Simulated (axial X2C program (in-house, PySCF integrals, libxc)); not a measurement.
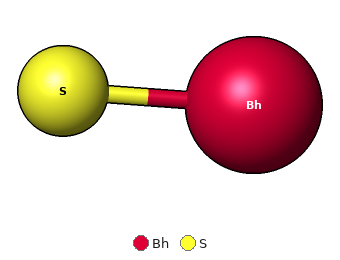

The molecule at the reference distance of 2.061 Å.

# Run report: BhS⁺, relativistic diatomic calculation

BhS⁺. The reference is closed-shell BhS⁺; the roots are vertical excitation energies. The distance is the PBE0 minimum at charge 1. Computed at this level: EOM-EE-CCSD, two-component X2C with atomic mean-field Coulomb and Gaunt terms, Bh dyall-acv3z, S dyall-av3z (cores contracted) (axial X2C program (in-house, PySCF integrals, libxc)).

Input file:
```
{"zs": [107, 16], "q": 1, "bas": ["dyall-acv3z", "dyall-av3z"], "r0": 2.22, "eom": "ee", "thr": -2.0, "nmax": 88}
```

The line is the task of a batch: nuclear charges, charge, bases, a first guess of the distance and further settings. This report covers the levels named above. The log is that of the reference distance 2.061 Å.

Hardware: 1 thread of Intel Xeon (Granite Rapids), 12 GiB of memory available, shared host.

Launched within a batch (the task file carries these settings):
```bash
python <driver script> task.json out
```

Log:
```
two-component X2C + atomic mean field  HF
basis functions 292  fitting functions 1310  grid points 5075
iter        total energy     max residual
   1     -42096.508010032     3.09e+00
   2     -42096.563216827     2.10e-02
   3     -42096.563899808     2.62e-01
   4     -42096.566360810     3.28e-02
   5     -42096.566499436     5.57e-03
   6     -42096.566588399     1.60e-02
   7     -42096.566620820     5.52e-03
   8     -42096.566630829     1.74e-03
   9     -42096.566633507     1.46e-03
  10     -42096.566634566     3.38e-04
  11     -42096.566635559     6.43e-04
  12     -42096.566635786     4.17e-04
  13     -42096.566635877     4.73e-05
  14     -42096.566635895     5.80e-05
  15     -42096.566635900     4.00e-05
  16     -42096.566635901     8.54e-06
  17     -42096.566635901     3.85e-06
  18     -42096.566635901     4.05e-06
  19     -42096.566635901     1.26e-06
converged
one-electron -57562.00299870  Coulomb 15746.12841517  exact exchange -667.44914532  xc functional 0.00000000  nuclear repulsion 439.56884284  atomic mean-field constant -52.81174989
correlated 12  virtual 354  natural virtual 88  E(MP2) -0.367915731  MP2 remainder -0.053570163
iter   CCSD correlation   residual
   1     -0.298964192   2.61e-01
   2     -0.316781079   1.49e-01
   3     -0.323961816   6.21e-02
   4     -0.325344360   2.79e-02
   5     -0.325794526   1.61e-02
   6     -0.325930910   9.42e-03
   7     -0.326016989   6.20e-03
   8     -0.326127219   3.81e-03
   9     -0.326118986   2.33e-03
  10     -0.326153562   1.25e-03
  11     -0.326128201   7.52e-04
  12     -0.326131045   4.98e-04
  13     -0.326126832   3.44e-04
  14     -0.326126350   2.04e-04
  15     -0.326128627   1.05e-04
  16     -0.326129236   5.68e-05
  17     -0.326129306   3.04e-05
  18     -0.326129288   1.90e-05
(T) -0.02215356435547525  T1 0.0634  D1 0.1083  max T2 0.095
EOM-EE-CCSD roots
2*Omega      energy/Eh   energy/eV  one-particle weight
    0       0.04788608      1.3030      0.917
    0       0.05319076      1.4474      0.908
    0       0.09312496      2.5341      0.915
    0       0.09736146      2.6493      0.907
    0       0.12183397      3.3153      0.920
    2       0.03823725      1.0405      0.964
    2       0.05178450      1.4091      0.921
    2       0.07187175      1.9557      0.902
    2       0.10600326      2.8845      0.898
    4       0.05229327      1.4230      0.947
    4       0.08429286      2.2937      0.856
    4       0.10037135      2.7312      0.849
    6       0.06621276      1.8017      0.952
```

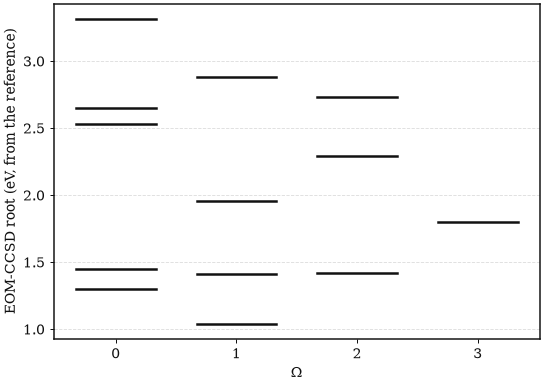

EOM-CCSD roots by Ω at 2.06 Å. The lowest has Ω = 1 and lies at 1.040 eV, with one-particle weight 0.96.

Summary:

```tsv
quantity	value
outcome	converged
HF energy of the reference BhS⁺	−42096.56664 hartree
MP2 energy of the reference BhS⁺	−42096.93455 hartree
CCSD energy of the reference BhS⁺ (with the MP2 share of the virtual spinors left out of the coupled-cluster step)	−42096.94634 hartree
CCSD(T) energy of the reference BhS⁺	−42096.96849 hartree
T1 diagnostic (spinor form; for a closed shell √2 times the usual value)	0.063
wall time	41 s
peak memory	0.83 GiB
```
